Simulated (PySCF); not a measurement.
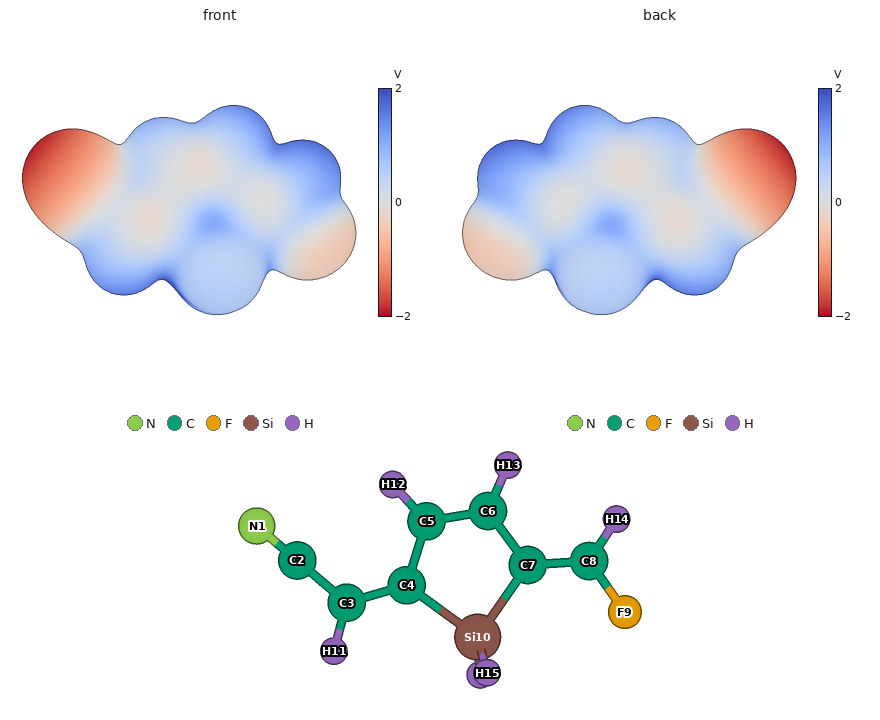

*C₇H₆FNSi (SMILES N#C/C=C1C=C/C(=C/F)[SiH2]\1). The molecular electrostatic potential painted on the density surface at 0.002 e/bohr³, seen from the front and from behind; red is negative and blue positive. The bare structure is drawn below in the same view.*

Geometry: GFN2-xTB.

All numbers below come from PBE0/pcSseg-1, SCF density, gas phase, non-relativistic in PySCF 2.14.0.

```xyz
16

N     4.2530   -0.3492    0.9335
C     3.3771   -0.1600    0.2139
C     2.3107    0.0699   -0.6676
C     1.0164    0.0301   -0.2908
C     0.5862   -0.2514    1.0582
C    -0.7412   -0.2579    1.2849
C    -1.5995    0.0191    0.1550
C    -2.9253    0.0433    0.2473
F    -3.6982    0.3044   -0.8208
Si   -0.5176    0.3199   -1.3712
H     2.5891    0.2858   -1.6905
H     1.3151   -0.4454    1.8309
H    -1.1689   -0.4566    2.2559
H    -3.5181   -0.1322    1.1361
H    -0.6032    1.6880   -1.8794
H    -0.6832   -0.6988   -2.4067
```

> Where is the surface potential most negative and most positive?

The most negative region (about −1.9 V) lies over N1, the most positive (about +1.8 V) over Si10. N1 is a likely acceptor of a hydrogen bond.

> How polar is the molecule by this calculation?

Its dipole moment is 4.00 D.

The PBE0/pcSseg-1 NMR shielding run behind this (16 atoms in its input) took 94 s of wall time on one thread of Arm Neoverse N1, with a peak memory of 0.92 GiB. The host was shared with other jobs.
